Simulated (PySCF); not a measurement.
# C5H9BO2: runs on many settings

Which settings matter for C5H9BO2 (`C#CB(OC)OCC`), and how do bad ones show?

Programs: PySCF 2.14.0, with density-fitted response routines of our own. Each step states its level of theory. These are calculated values for one molecule, in the gas phase or a continuum, unless marked as measured. Atoms are numbered from 0 throughout.

## 1. Starting geometry

17 atoms, charge 0, multiplicity 1; geometry from: GFN2-xTB.

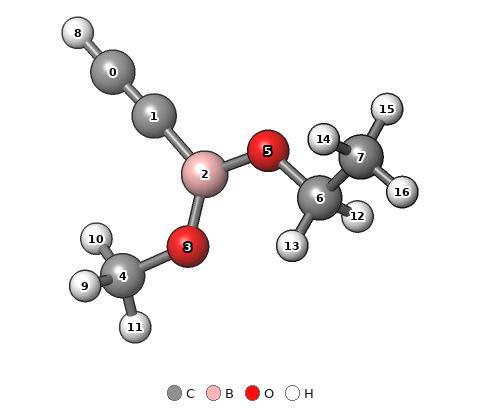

As it starts; carbon grey, boron pink, oxygen red, hydrogen white, atoms numbered.

## 2. NMR shieldings: PBE0/pcSseg-1

Job settings and geometry (Å):

```
{"job": {"kind": "nmr", "xc": "PBE0", "basis": "pcSseg-1"}, "charge": 0, "multiplicity": 1}
C     -1.452004     2.988425    -0.245403
C     -0.982977     1.887998    -0.128823
B     -0.434230     0.460175     0.034582
O     -1.234244    -0.637314     0.147150
C     -2.636410    -0.587068     0.156627
O      0.905808     0.320367     0.064048
C      1.551945    -0.926296     0.219239
C      2.882174    -0.721613     0.931525
H     -1.838605     3.961308    -0.349100
H     -2.999129    -0.653834     1.186728
H     -3.009544     0.338679    -0.288972
H     -3.009354    -1.444105    -0.408211
H      1.719833    -1.353868    -0.777448
H      0.911796    -1.613859     0.782992
H      2.715512    -0.313164     1.924861
H      3.497791    -0.023316     0.371103
H      3.404639    -1.670485     1.018655
```

With the program's defaults for keys left out, this is: GIAO PBE0/pcSseg-1 NMR shielding, non-relativistic, gas phase.

Run with:

```
$ OMP_NUM_THREADS=1 python probes_run.py task.json out
```

The driver reads the jobs from task.json and runs them one after another.

Standard output:

```text
coarse grid: 14272 points
cycle   1  E = -370.6080855520  dE =  1.007e+00  |g| = 7.982e-01  |ddm| = 3.531e+00
cycle   2  E = -370.4949641171  dE =  1.131e-01  |g| = 1.125e+00  |ddm| = 1.297e+00
cycle   3  E = -370.7267844395  dE = -2.318e-01  |g| = 1.487e-01  |ddm| = 8.037e-01
cycle   4  E = -370.7307304386  dE = -3.946e-03  |g| = 7.352e-02  |ddm| = 1.383e-01
cycle   5  E = -370.7318838400  dE = -1.153e-03  |g| = 2.853e-02  |ddm| = 6.141e-02
cycle   6  E = -370.7320797012  dE = -1.959e-04  |g| = 4.036e-03  |ddm| = 2.027e-02
cycle   7  E = -370.7320828362  dE = -3.135e-06  |g| = 1.393e-03  |ddm| = 3.366e-03
final grid: 138016 points
cycle   8  E = -370.7999990847  dE = -3.466e-05  |g| = 1.263e-02  |ddm| = 2.830e-02
cycle   9  E = -370.7999705334  dE =  2.855e-05  |g| = 1.807e-02  |ddm| = 1.657e-02
cycle  10  E = -370.8000292026  dE = -5.867e-05  |g| = 1.530e-03  |ddm| = 1.005e-02
cycle  11  E = -370.8000296918  dE = -4.892e-07  |g| = 2.818e-04  |ddm| = 1.196e-03
cycle  12  E = -370.8000297031  dE = -1.126e-08  |g| = 1.554e-04  |ddm| = 2.598e-04
cycle  13  E = -370.8000297072  dE = -4.138e-09  |g| = 5.002e-05  |ddm| = 1.120e-04
cycle  14  E = -370.8000297077  dE = -5.386e-10  |g| = 1.951e-05  |ddm| = 4.505e-05
converged SCF energy = -370.8000297077

GIAO shielding tensors (ppm)
atom      isotropic    diamagn.    paramagn.     s11        s22        s33       span
  0 C       89.685     262.229    -172.544     10.580     15.369    243.106    232.526
  1 C       99.515     258.565    -159.050      0.533      7.768    290.246    289.713
  2 B       82.213     198.967    -116.755     68.648     87.533     90.457     21.809
  3 O      223.597     398.599    -175.002     44.067    277.927    348.796    304.729
  4 C      130.274     241.198    -110.924    103.658    104.853    182.311     78.653
  5 O      192.244     396.980    -204.736     58.105    223.958    294.668    236.562
  6 C      124.571     244.059    -119.488     94.279    113.697    165.737     71.458
  7 C      167.625     246.142     -78.517    150.903    166.346    185.625     34.722
  8 H       29.810      33.875      -4.066     24.846     25.186     39.397     14.552
  9 H       27.797      27.572       0.226     23.905     25.456     34.030     10.125
 10 H       27.184      27.931      -0.748     23.073     27.589     30.889      7.816
 11 H       27.758      27.625       0.133     23.584     25.831     33.858     10.275
 12 H       27.852      30.617      -2.765     22.818     27.897     32.839     10.021
 13 H       27.216      31.702      -4.486     21.456     29.682     30.510      9.054
 14 H       30.445      29.179       1.266     26.778     28.941     35.616      8.838
 15 H       30.126      28.527       1.598     26.406     28.382     35.588      9.182
 16 H       30.774      26.988       3.786     26.739     27.908     37.674     10.935
```

It took 31 s on 1 thread of Arm Neoverse V1, shared host; peak memory 0.81 GiB.

Shifts follow as δ = σ(reference) − σ, with reference shieldings (ppm) from runs at the same level and on the same kind of geometry: 1H TMS 31.72, 13C TMS 186.9, 17O H2O 336.1, 11B BF3·OEt2 100.1. The references are single molecules in the gas phase, so shifts against H2O, NH3, PH3, H3PO4 or CFCl3 are not on the usual liquid scales and can be off by tens of ppm. Atoms listed in one row are averaged.

```tsv
atoms	environment	σ (ppm)	δ (ppm)	δ scaled to CDCl3
C0	terminal alkyne carbon	89.7	97.2	93.0
C1	alkyne carbon	99.5	87.4	83.4
C6	sp3 CH2 bonded to O	124.6	62.4	58.9
C4	methyl carbon bonded to O	130.3	56.7	53.4
C7	methyl carbon	167.6	19.3	16.9
H12, H13	hydrogen on an sp3 CH2 bonded to O	27.53	4.18	4.05
H9, H10, H11	hydrogen on a methyl carbon bonded to O	27.58	4.14	4.01
H8	hydrogen on a terminal alkyne carbon	29.81	1.91	1.90
H14, H15, H16	hydrogen on a methyl carbon	30.45	1.27	1.30
B2	boron bonded to C, 2 O	82.2	17.9	–
O5	oxygen bonded to C, B	192.2	143.8	–
O3	oxygen bonded to C, B	223.6	112.5	–
```

The scaled column applies a straight-line fit of computed shieldings to shifts measured in CDCl3 (root-mean-square error 0.16 ppm for H, 1.9 ppm for C).

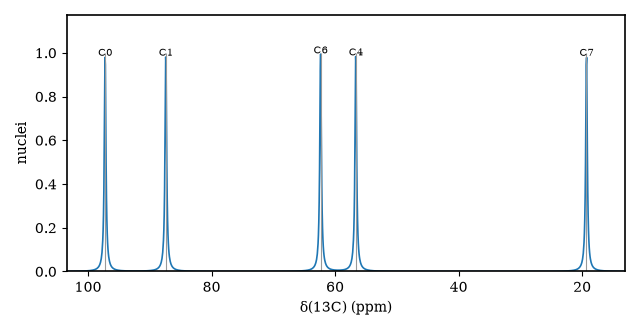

13C lines at the computed shifts, without couplings. Lines are broadened to a width of 0.31 ppm (Lorentzian).

The run also stored atomic charges by several schemes (e):

```tsv
atoms	Mulliken	IAO	Hirshfeld	ESP fit
C0	-0.25	-0.20	-0.09	-0.23
C1	-0.04	-0.16	-0.12	-0.39
B2	0.61	0.46	0.25	0.90
O3	-0.52	-0.40	-0.17	-0.45
C4	-0.02	-0.20	-0.03	-0.10
O5	-0.49	-0.39	-0.17	-0.58
C6	0.02	-0.04	0.01	0.44
C7	-0.28	-0.42	-0.12	-0.33
```

IAO charges:

C0 -0.20; C1 -0.16; B2 0.46; O3 -0.40; C4 -0.20; O5 -0.39; C6 -0.04; C7 -0.42; H8 0.20; H9 0.14; H10 0.14; H11 0.15; H12 0.13; H13 0.13; H14 0.15; H15 0.15; H16 0.14

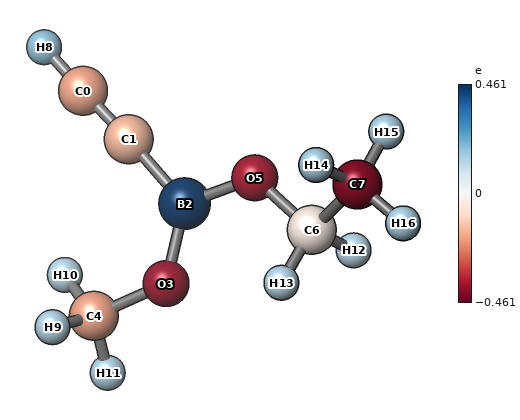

IAO charges, as colours on the atoms.

Mayer bond orders: C0–C1 2.55, C1–B2 0.93, B2–O3 1.15, O3–C4 0.89, B2–O5 1.24, O5–C6 0.86, C6–C7 1.07.

Orbitals, density, ELF and potential are computed afterwards from the orbital file.

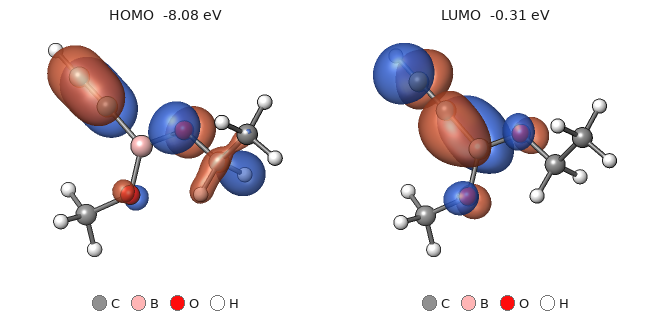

PBE0/pcSseg-1 orbitals near the gap, drawn at the value that encloses 70 % of each; the two colours are the two signs.

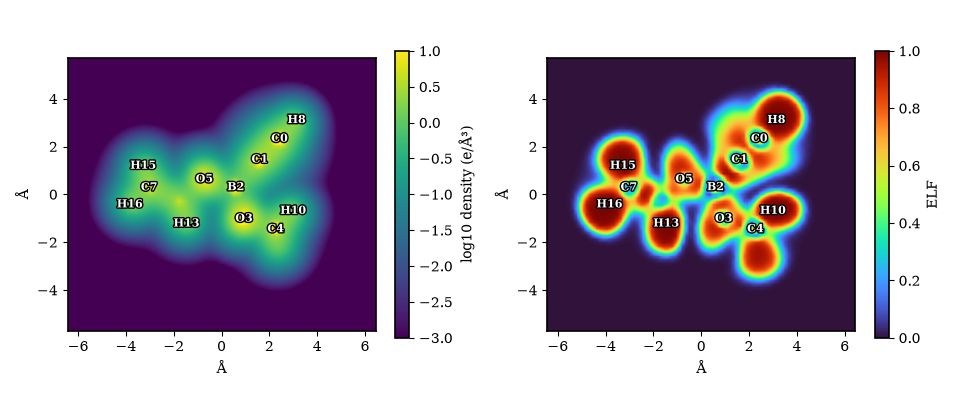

Density (left) and ELF (right) in a plane through or near 12 of the atoms.

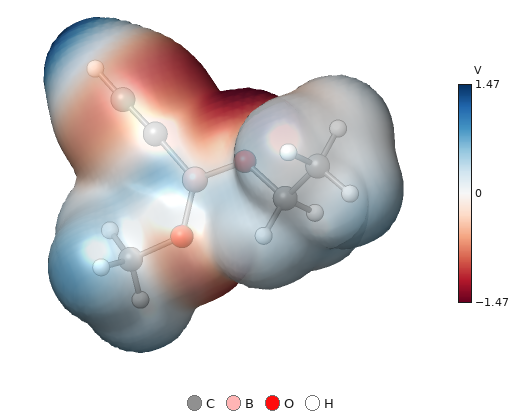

Electrostatic potential on the surface of density 0.002 e/bohr³; red is low, blue high. It runs from -1.47 V near O5 to 1.34 V near H8.

## 3. TDDFT and polarisability: PBE0/def2-SVPD

The job, as its differences from that of step 2:

```diff
@@ -1,2 +1,2 @@
-{"job": {"kind": "nmr", "xc": "PBE0", "basis": "pcSseg-1"}, "charge": 0, "multiplicity": 1}
+{"job": {"kind": "uv", "xc": "PBE0", "basis": "def2-SVPD", "nstates": 6, "ntriplets": 2}, "charge": 0, "multiplicity": 1}
 C     -1.452004     2.988425    -0.245403
```

With the program's defaults for keys left out, this is: TDDFT PBE0/def2-SVPD, vertical, gas phase, core orbitals frozen in the response.

Standard output:

```text
coarse grid: 14272 points
cycle   1  E = -370.4014455340  dE =  9.389e-01  |g| = 7.603e-01  |ddm| = 1.154e+01
cycle   2  E = -370.2779865083  dE =  1.235e-01  |g| = 1.106e+00  |ddm| = 2.438e+00
cycle   3  E = -370.5153153274  dE = -2.373e-01  |g| = 1.456e-01  |ddm| = 1.425e+00
cycle   4  E = -370.5192428084  dE = -3.927e-03  |g| = 7.421e-02  |ddm| = 3.625e-01
cycle   5  E = -370.5204488723  dE = -1.206e-03  |g| = 2.866e-02  |ddm| = 1.294e-01
cycle   6  E = -370.5206523772  dE = -2.035e-04  |g| = 3.759e-03  |ddm| = 4.517e-02
cycle   7  E = -370.5206552941  dE = -2.917e-06  |g| = 1.146e-03  |ddm| = 9.077e-03
final grid: 138016 points
cycle   8  E = -370.5873998404  dE = -3.951e-05  |g| = 1.141e-02  |ddm| = 1.540e-01
cycle   9  E = -370.5873757824  dE =  2.406e-05  |g| = 1.621e-02  |ddm| = 4.076e-02
cycle  10  E = -370.5874263071  dE = -5.052e-05  |g| = 1.455e-03  |ddm| = 2.063e-02
cycle  11  E = -370.5874267820  dE = -4.749e-07  |g| = 2.658e-04  |ddm| = 2.188e-03
cycle  12  E = -370.5874267920  dE = -9.961e-09  |g| = 1.609e-04  |ddm| = 5.863e-04
cycle  13  E = -370.5874267970  dE = -5.021e-09  |g| = 5.702e-05  |ddm| = 3.041e-04
cycle  14  E = -370.5874267978  dE = -7.884e-10  |g| = 1.839e-05  |ddm| = 9.464e-05
converged SCF energy = -370.5874267978

Static polarisability (au): isotropic 81.025, principal 60.979 81.001 101.097

Singlet excitations
state   eV       nm        f      main configurations
  1   5.7897    214.1   0.00004   H-1->L 0.91
  2   6.3812    194.3   0.06616   H->L 0.53, H-1->L+2 0.22, H-2->L 0.14
  3   6.9194    179.2   0.08595   H-2->L 0.48, H->L 0.19, H->L+2 0.17
  4   6.9273    179.0   0.03560   H->L+2 0.41, H-2->L 0.22, H-2->L+2 0.14
  5   7.2131    171.9   0.00226   H-3->L 0.95
  6   7.5905    163.3   0.00770   H->L+1 0.72, H-2->L+1 0.19

Triplet excitations (Tamm-Dancoff, eV): 4.8429 5.2710
```

Run time: 48 s. Hardware: 1 thread of Arm Neoverse V1, shared host; peak memory 0.95 GiB.

The orbitals next to the gap, with their largest atomic shares:

```tsv
orbital	eV	atoms
HOMO−3	-9.00	O5 28 %, C6 16 %, O3 16 %
HOMO−2	-8.37	O3 30 %, C1 15 %, C0 14 %
HOMO−1	-8.21	C0 43 %, C1 42 %, H8 4 %
HOMO	-8.15	C0 25 %, C1 25 %, O5 24 %
LUMO	-0.41	C0 27 %, C1 25 %, B2 19 %
LUMO+1	0.50	B2 37 %, C4 10 %, C0 7 %
LUMO+2	0.84	C0 35 %, C1 30 %, H8 10 %
```

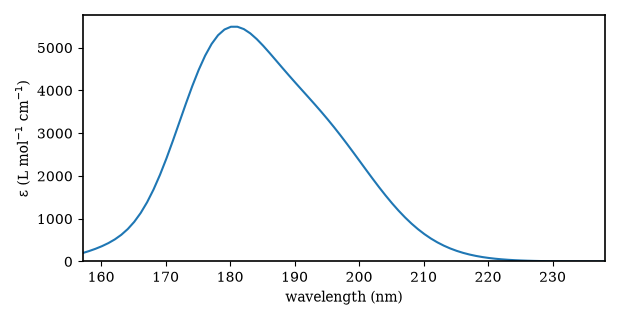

Absorption spectrum: each of the 6 states is a Gaussian band of 0.4 eV half-width at 1/e. Beyond the last state computed it falls off for lack of states.

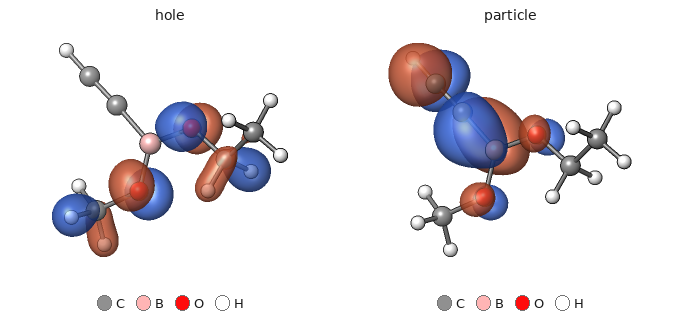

Leading natural transition orbitals of singlet state 3: the electron leaves the hole (left) for the particle orbital (right).

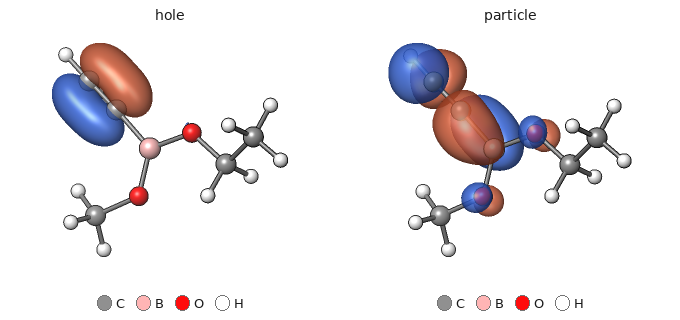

Leading natural transition orbitals of singlet state 1: the electron leaves the hole (left) for the particle orbital (right).

Further results of this job:

```tsv
property	computed
dipole moment (D)	1.23
polarisability (Å³)	12.01
HOMO–LUMO gap (eV)	7.74
−ε(HOMO) (eV)	8.15
```

## 4. NMR shieldings: B97-D/6-311G**

The job, as its differences from that of step 3:

```diff
@@ -1,2 +1,2 @@
-{"job": {"kind": "uv", "xc": "PBE0", "basis": "def2-SVPD", "nstates": 6, "ntriplets": 2}, "charge": 0, "multiplicity": 1}
+{"job": {"kind": "nmr", "xc": "B97-D", "basis": "6-311G**", "pop": true, "scf": {"max_cycle": 96}}, "charge": 0, "multiplicity": 2}
 C     -1.452004     2.988425    -0.245403
```

With the program's defaults for keys left out, this is: B97-D/6-311G**.

Standard output:

```text
RuntimeError: Electron number 60 and spin 1 are not consistent
Note mol.spin = 2S = Nalpha - Nbeta, not 2S+1
```

Run time: 0.03 s. Hardware: 1 thread of Arm Neoverse V1, shared host.

**What went wrong.** Charge and multiplicity don't fit the number of electrons: an even count needs an odd multiplicity, and the reverse. The remedy is to mend the charge or the multiplicity.

## 5. NMR shieldings: PW91/6-31++G** in cyclohexane

The job, as its differences from that of step 4:

```diff
@@ -1,2 +1,2 @@
-{"job": {"kind": "nmr", "xc": "B97-D", "basis": "6-311G**", "pop": true, "scf": {"max_cycle": 96}}, "charge": 0, "multiplicity": 2}
+{"job": {"kind": "nmr", "xc": "PW91", "basis": "6-31++G**", "solvent": "cyclohexane", "pop": true, "scf": {"level_shift": 0.2, "guess": "huckel"}}, "charge": 0, "multiplicity": 1}
 C     -1.452004     2.988425    -0.245403
```

With the program's defaults for keys left out, this is: GIAO PW91/6-31++G** NMR shielding, non-relativistic, IEF-PCM cyclohexane.

Standard output:

```text
final grid: 138016 points
cycle   1  E = -368.8171548438  dE = -1.100e+00  |g| = 3.353e+00  |ddm| = 2.129e+01
cycle   2  E = -368.3939641587  dE =  4.232e-01  |g| = 3.620e+00  |ddm| = 1.551e+01
cycle   3  E = -371.0020112264  dE = -2.608e+00  |g| = 7.001e-01  |ddm| = 4.199e+00
cycle   4  E = -371.1309122325  dE = -1.289e-01  |g| = 2.059e-01  |ddm| = 1.666e+00
cycle   5  E = -371.1402447551  dE = -9.333e-03  |g| = 3.232e-02  |ddm| = 5.679e-01
cycle   6  E = -371.1405452656  dE = -3.005e-04  |g| = 1.918e-02  |ddm| = 1.047e-01
cycle   7  E = -371.1406153711  dE = -7.011e-05  |g| = 8.374e-03  |ddm| = 7.108e-02
cycle   8  E = -371.1406301635  dE = -1.479e-05  |g| = 3.155e-03  |ddm| = 2.642e-02
cycle   9  E = -371.1406321387  dE = -1.975e-06  |g| = 8.659e-04  |ddm| = 1.480e-02
cycle  10  E = -371.1406323534  dE = -2.147e-07  |g| = 2.166e-04  |ddm| = 4.020e-03
cycle  11  E = -371.1406323732  dE = -1.979e-08  |g| = 6.316e-05  |ddm| = 1.390e-03
cycle  12  E = -371.1406323756  dE = -2.384e-09  |g| = 2.330e-05  |ddm| = 5.466e-04
cycle  13  E = -371.1406323759  dE = -3.358e-10  |g| = 2.264e-05  |ddm| = 2.038e-04
level shift removed, Fock matrix diagonalised once more
converged SCF energy = -371.1406323759

GIAO shielding tensors (ppm)
atom      isotropic    diamagn.    paramagn.     s11        s22        s33       span
  0 C      110.434     268.488    -158.054     41.897     45.188    244.217    202.319
  1 C      115.903     249.580    -133.678     29.987     33.691    284.031    254.044
  2 B       91.861     201.004    -109.143     81.088     94.479    100.017     18.929
  3 O      221.686     406.856    -185.170     54.341    267.475    343.241    288.900
  4 C      138.610     244.764    -106.154    111.963    112.741    191.126     79.163
  5 O      194.362     396.157    -201.795     75.501    218.118    289.467    213.965
  6 C      132.161     246.947    -114.786    102.384    122.403    171.697     69.313
  7 C      175.520     243.624     -68.104    158.503    173.801    194.256     35.752
  8 H       29.504      31.235      -1.731     24.518     24.858     39.136     14.619
  9 H       27.726      28.730      -1.004     24.091     25.363     33.725      9.633
 10 H       27.076      28.358      -1.282     23.065     27.239     30.924      7.859
 11 H       27.687      28.628      -0.942     23.776     25.838     33.446      9.669
 12 H       27.708      31.244      -3.536     22.786     27.990     32.348      9.562
 13 H       27.009      31.102      -4.093     21.299     29.278     30.450      9.151
 14 H       30.571      28.077       2.494     27.054     29.183     35.476      8.422
 15 H       30.314      28.270       2.045     26.866     28.720     35.357      8.491
 16 H       30.750      27.777       2.972     26.915     28.144     37.190     10.276
```

It took 29 s on 1 thread of Arm Neoverse V1, shared host; peak memory 0.88 GiB.

This run: σ C0 110.4, C1 115.9, C6 132.2, C4 138.6, H12 27.36, H9 27.50 ppm (means over like atoms).

[end of part 1 of 2]
